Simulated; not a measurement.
# C4H11AlO: a changed input and its effect

System: C4H11AlO (AlMe2(OEt)).
Method of run A: RKS PBE-D4/def2-TZVP.

The geometry comes from this level: r2SCAN-D4/def2-SVP. Text and figures count atoms from 1; the logs count them from 0 in places.

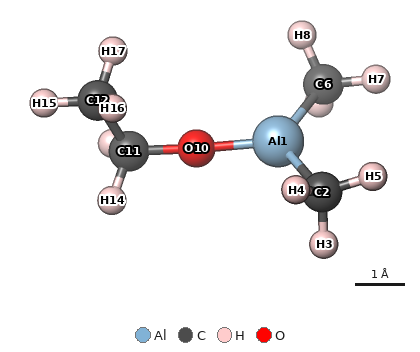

**Figure 1.** The input geometry (ball-and-stick view, seen at a tilt; atoms are numbered from 1 in the order of the input). Sticks mark near contacts. Bond lengths as drawn: Al–C 1.95 Å, Al–O 1.69 Å, C–C 1.52 Å, C–H 1.10 to 1.11 Å and C–O 1.39 Å.

### Input, run A
```yaml
crystal:
  periodic: [false, false, false]
  atoms:
    - {symbol: Al, position_ang: [0.543831, 0.934420, 0.250714]}
    - {symbol: C, position_ang: [2.425271, 0.732021, 0.736783]}
    - {symbol: H, position_ang: [3.074620, 0.885174, -0.144341]}
    - {symbol: H, position_ang: [2.648272, -0.283777, 1.105777]}
    - {symbol: H, position_ang: [2.754332, 1.450693, 1.505571]}
    - {symbol: C, position_ang: [-0.540294, 2.493578, 0.709977]}
    - {symbol: H, position_ang: [-0.020094, 3.207040, 1.370178]}
    - {symbol: H, position_ang: [-1.479728, 2.199677, 1.210011]}
    - {symbol: H, position_ang: [-0.841287, 3.047553, -0.197201]}
    - {symbol: O, position_ang: [-0.180591, -0.294294, -0.649694]}
    - {symbol: C, position_ang: [-0.795428, -1.342581, -1.315424]}
    - {symbol: C, position_ang: [-1.368671, -2.363016, -0.345263]}
    - {symbol: H, position_ang: [-1.607431, -0.955401, -1.964361]}
    - {symbol: H, position_ang: [-0.068675, -1.842380, -1.987952]}
    - {symbol: H, position_ang: [-1.855144, -3.191147, -0.885426]}
    - {symbol: H, position_ang: [-0.571665, -2.784689, 0.288104]}
    - {symbol: H, position_ang: [-2.117307, -1.892870, 0.312547]}
basis:
  gaussian: {orbitals: def2-TZVP, initial_orbitals: start.molden}
hamiltonian: {xc: pbe, dispersion: d4}
scf: {omitted_lower_state_checks: [starts]}
output: {orbitals: {seedname: orbitals}}
```

Launched with:
```bash
dft run in.yaml --threads 4 --pin off --events-out ev --progress --plain --max-ram 4787MiB
```

Hardware: 4 threads of Arm Neoverse V2, 23 GiB of memory available, shared host.

### Output (run A)
```
Functional definition: PBE
  parameter kappa = 0.804
  parameter beta = 0.06672455060314922
  exchange = pbe_x(kappa = kappa, mu = beta*pi^2/3)
  correlation = pbe_c(beta = beta)
these checks for a lower state are left out or cut short: starts
1614 factors; their error is unknown
mean field evaluation 1: about -12963.6304 eV, gradient 1.1e1 eV
mean field evaluation 2: about -12963.7611 eV, gradient 1.4e-1 eV
mean field evaluation 4: about -12963.7203 eV, gradient 5.5e-4 eV
mean field -12963.72031389 eV, -476.4079344101 hartree, gradient 2.2e-5 eV, S^2 0.000000; 0 other end points of the search recorded, 0 dependent functions left out
reference -12963.72037178 eV, -476.4079365375 hartree; 28, 28 occupied and 230, 230 virtual orbitals, 1614 factors
Total energy: -12964.01654664 eV, -476.4188207630 hartree
Checks for a lower state left out: starts
```

For run B the input was changed thus:
```diff
-hamiltonian: {xc: pbe, dispersion: d4}
+correlation: {method: mp2}
```

What does this change do to the results?

The total energies belong to different models, so their difference says nothing on which is more stable or more accurate. The HOMO goes from −5.76 to −10.39 eV. The LUMO goes from −0.73 to 2.61 eV. On the same kind of shared host run B took about 1.5 times as long.

### Output (run B)
```
Functional definition: HF
  exchange = exact_x
  correlation = 0
these checks for a lower state are left out or cut short: starts
1769 factors; integrals over basis functions are off by at most 1.1e-3 eV
mean field evaluation 1: about -12919.2772 eV, gradient 3.0e1 eV
mean field evaluation 2: about -12920.1328 eV, gradient 9.4e-1 eV
mean field evaluation 4: about -12920.4152 eV, gradient 9.7e-3 eV
mean field evaluation 8: about -12920.4153 eV, gradient 1.4e-6 eV
mean field -12920.41527729 eV, -474.8165036682 hartree, gradient 4.5e-6 eV, S^2 0.000000; 0 other end points of the search recorded, 0 dependent functions left out
10 core orbitals not correlated: weight in the atoms' cores, before any rotation towards them, 1.000 or more for the frozen orbitals, at most 0.000 for the correlated occupied ones
reference -12920.41527729 eV, -474.8165036682 hartree; 18, 18 occupied and 230, 230 virtual orbitals, 1769 factors
second order -27.02430010 eV of doubles, -0.00000000 eV of singles
Total energy: -12947.43957738 eV, -475.8096283790 hartree
Checks for a lower state left out: starts
```

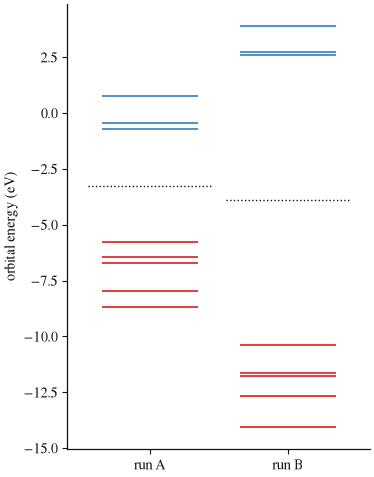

**Figure 2.** The five highest filled and three lowest empty orbital energies of the two runs; the dotted lines part filled from empty levels. The HOMO–LUMO gap is 5.03 eV in run A and 12.99 eV in run B.

### The two runs side by side

| quantity | run A | run B |
| --- | --- | --- |
| outcome | converged | converged |
| total energy (hartree) | −476.418821 | −475.809628 |
| HOMO (eV) | −5.76 | −10.39 |
| LUMO (eV) | −0.73 | 2.61 |
| basis functions | 258 | – |
| wall time (shared host) | 2.5 s | 3.7 s |
